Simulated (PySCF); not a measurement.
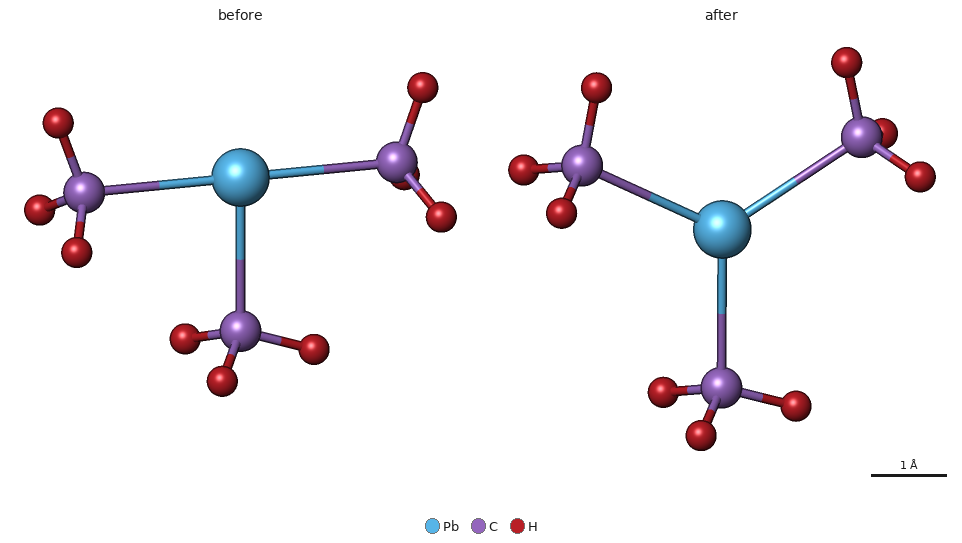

The structure of C$_{3}$H$_{9}$Pb (charge +1) before (left) and after (right) a relaxation, at one scale.

A ball-and-stick model, seen at a tilt.

Theory: RKS PBE, Pb def2-SVP with ECP60, C def2-SVP, H def2-SVP; non-relativistic Hamiltonian with scalar-relativistic core potentials; density fitting (PySCF 2.14.0).

Input
```
mol = gto.M(atom='''
Pb    -0.13406     0.00000     0.00000
C     -0.13406     0.00000     2.18500
H     -1.16176     0.00000     2.54830
H      0.37974    -0.89000     2.54830
H      0.37974     0.89000     2.54830
C     -0.13406     0.00000    -2.18500
H     -1.16176     0.00000    -2.54830
H      0.37974     0.89000    -2.54830
H      0.37974    -0.89000    -2.54830
C      2.05094     0.00000     0.00000
H      2.41424     0.00000    -1.02770
H      2.41424     0.89000     0.51380
H      2.41424    -0.89000     0.51380''',
    basis={'Pb': 'def2-SVP', 'C': 'def2-SVP', 'H': 'def2-SVP'},
    ecp={'Pb': 'def2-SVP'},
    charge=1, spin=0)
mf = dft.RKS(mol, xc='PBE')
mf.grids.atom_grid = (50, 194)  # f atoms: at least (60, 302), unpruned
mf = mf.density_fit()  # Pb def2-universal-JKFIT, C def2-universal-JKFIT, H def2-universal-JKFIT
mf.conv_tol = 1e-08; mf.max_cycle = 55
mf.kernel(dm0)
# quasi-Newton relaxation in Cartesian coordinates to a largest gradient under 0.00045 Eh/bohr, steps kept in the point group
```

Command:
```bash
OMP_NUM_THREADS=2 python run.py
```

### Describe what moved and what it gained.

After 15 geometry steps the energy has fallen by 1.111 eV. Largest force component: 1.5 eV/Å at the start, 0.015 eV/Å at the end. The largest moves after the best rigid fit, 0.91 Å, are those of H3 and H7. By element the largest moves are H 0.91 Å, C 0.81 Å, Pb 0.74 Å. Among the contacts that change: Pb1–C10 2.185 → 2.251 Å, C10–H12 1.090 → 1.108 Å, C10–H11 1.090 → 1.104 Å. Among the angles between lasting bonds that change: C2–Pb1–C6 180.0° → 120.7°, C6–Pb1–C10 90.0° → 120.2°, C2–Pb1–C10 90.0° → 119.1°. The run took 100 s on 2 threads of AMD EPYC 7R43 64-Core Processor (Zen 3) (shared host), peak memory 1.5 GiB.
